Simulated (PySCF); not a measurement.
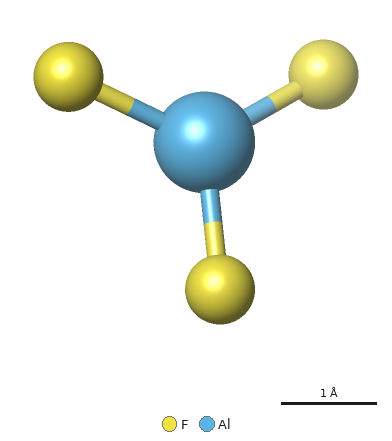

Starting structure of AlF3. Style: ball-and-stick. Shown at a tilt.

The start comes from GFN2-xTB. Its atoms were then displaced at random by about 0.03 Å.

Level of theory: PBE0-D3(BJ)/def2-SVP geometry optimisation, gas phase in PySCF.

```xyz
4

F    -0.8473   -1.4257    0.0019
Al   -0.0106   -0.0114   -0.0175
F     1.5736   -0.1178   -0.0267
F    -0.6119    1.4741   -0.0338
```

Question: Where does the relaxation end?

Answer: F3 moves most after the best rigid fit: 0.094 Å. Largest moves by element: F 0.094 Å, Al 0.038 Å. Among the contacts that change: Al2–F3 1.588 → 1.643 Å, Al2–F4 1.603 → 1.643 Å. Bond angles that change, for instance: F1–Al2–F4 127.4° → 119.9°, F3–Al2–F4 115.9° → 120.1°, F1–Al2–F3 116.8° → 120.0°. The energy falls by 12.4 kJ/mol in 9 geometry steps. Cost: 8 s on 1 thread of Arm Neoverse V1 (shared host).

Final geometry:

```xyz
4

F    -0.8958   -1.3794    0.0022
Al    0.0267   -0.0201   -0.0194
F     1.6652   -0.1382   -0.0264
F    -0.6924    1.4568   -0.0326
```

The end point in the same view:

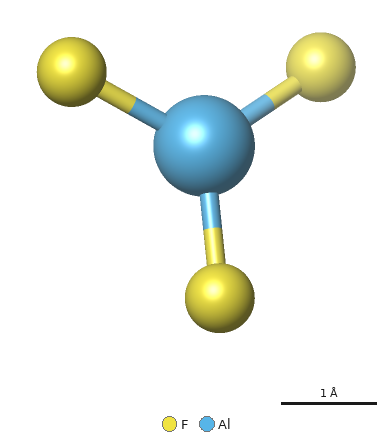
